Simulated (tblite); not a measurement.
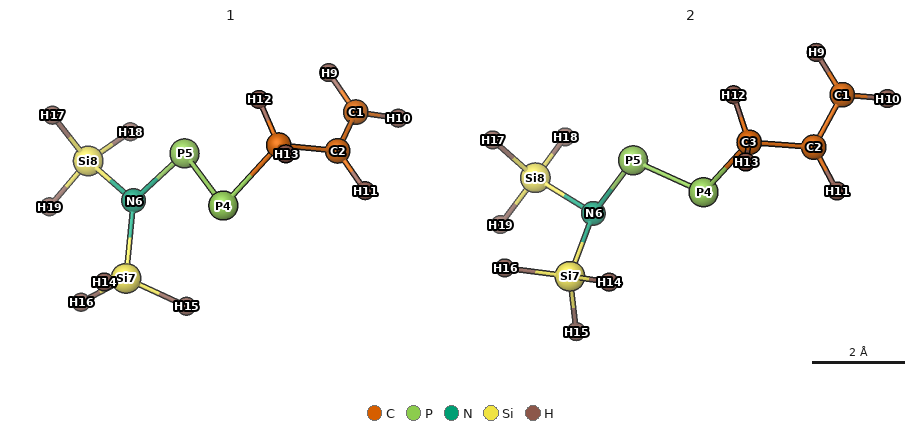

Two geometries of C$_{3}$H$_{11}$NP$_{2}$Si$_{2}$, drawn at one scale. One is the start of a relaxation, the other its converged end. Style: ball-and-stick. Shown from a free direction.

Computed with GFN2-xTB geometry optimisation, gas phase in tblite. 

### Which geometry has the lower energy?

Structure 1 is the relaxed one. After 147 geometry steps the energy has fallen by 1.406 eV. The largest moves after the best rigid fit, 1.74 Å, are those of H15 and H16. Largest moves by element: H 1.74 Å, C 0.95 Å, P 0.83 Å, N 0.62 Å, Si 0.57 Å. Near-neighbour distances that change, for instance: P4–Si7 3.625 → 3.210 Å, P5–N6 1.793 → 1.695 Å, P4–P5 1.996 → 2.033 Å, C1–C2 1.357 → 1.321 Å. Bond angles that change, for instance: C3–P4–P5 122.6° → 96.4°, P5–N6–Si7 108.0° → 122.9°, P4–P5–N6 117.8° → 104.9°. Among other motions, groups turn about C3–P4 by about 30°. Cost: 1.7 s on 1 thread of Arm Neoverse V1, with other jobs on the host.
